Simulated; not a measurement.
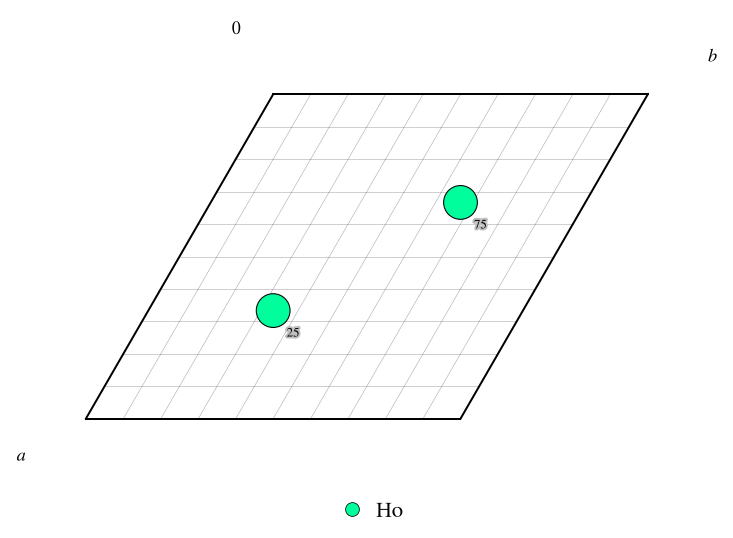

Plan of a unit cell projected along c (a down the page, b across); the numbers are heights in hundredths of c, and atoms on the cell's edges are repeated. The grid marks tenths of a and b. Source: the geometry relaxed at fixed volume with DFT PBEsol, scalar-relativistic, plane waves, PAW. The drawing is computed from the coordinates (standard cell, symmetry found to 0.002 Å).

a = 3.544 Å, b = 3.544 Å, c = 5.735 Å, α = 90.00°, β = 90.00°, γ = 120.00°.

Question: What does the cell contain?

Answer: 2 Ho: Ho, Z = 2.

Question: Give the fractional coordinates of all atoms, to two places.

Answer:
```json
{"atom": "Ho", "x": "0.33", "y": "0.67", "z": "0.75"}
{"atom": "Ho", "x": "0.67", "y": "0.33", "z": "0.25"}
```

The PBEsol fixed-volume relaxation behind this (2 atoms in its input) took 2.6 min on 4 threads (processor not recorded). The program was a development build.
